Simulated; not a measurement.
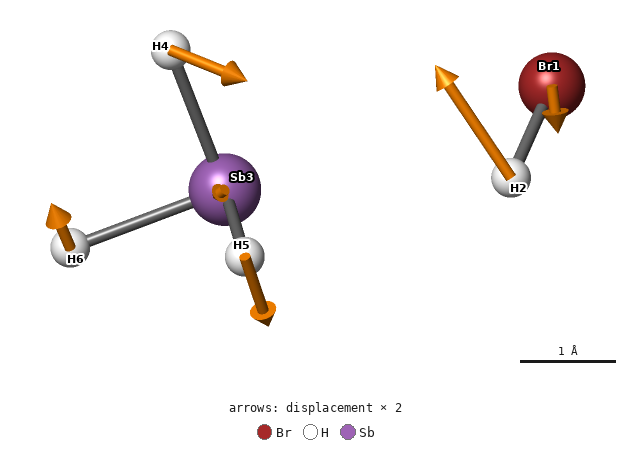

This is a relaxation of SbH₄Br. The starting structure is drawn; orange arrows show the displacements, magnified 2 times. The two geometries are superimposed by the best rigid fit.

Style: ball-and-stick. Shown at a tilt.

The calculation used RKS PBE0-D4/def2-TZVP.

The input:
```yaml
crystal:
  periodic: [false, false, false]
  atoms:
    - {symbol: Br, position_ang: [-0.379320, 1.017318, -2.671666]}
    - {symbol: H, position_ang: [0.230910, -0.282610, -2.702426]}
    - {symbol: Sb, position_ang: [-0.648593, 0.053209, 1.154180]}
    - {symbol: H, position_ang: [0.751100, 1.068711, 1.296666]}
    - {symbol: H, position_ang: [0.281318, -1.119093, 0.275379]}
    - {symbol: H, position_ang: [-0.235416, -0.737535, 2.647867]}
basis:
  gaussian: {orbitals: def2-TZVP}
hamiltonian: {xc: pbe0, dispersion: d4}
relax: {f_tol: 0.005, max_steps: 200}
```

Command:
```bash
dft run in.yaml --threads 4 --pin off --events-out ev --progress --plain --max-ram 9574MiB
```

Question: Which element moves most?

Answer: Hydrogen: up to 0.72 Å, against 0.26 Å for bromine.

Question: What did the optimiser do to the structure, and how much energy did it gain?

Answer: Over 26 accepted moves (32 points after the start) the energy falls by 2.62 kJ/mol. The largest force component goes from 0.66 to 0.0039 eV/Å. The line search rejected the trial steps at points 5, 8, 13, 15, 18, 27 of the run, counted from 0. The forces were under the threshold at step 12 (counted from 0), but the run went on from there. H2 moves most after the best rigid fit: 0.72 Å. Largest moves by element: H 0.72 Å, Br 0.26 Å, Sb 0.11 Å. Some distances before and after: Sb3–H4 1.735 → 1.708 Å, Br1–H2 1.436 → 1.421 Å.

Limits of the set-up: the start holds two separate molecules, 3.1 Å apart at their closest, whose relative position is a soft coordinate.

Time and hardware: the PBE0-D4/def2-TZVP relaxation behind this (6 atoms in its input) needed 64 s (wall time) on 4 threads of Arm Neoverse V1. The host was shared with other jobs. The program was a development build.
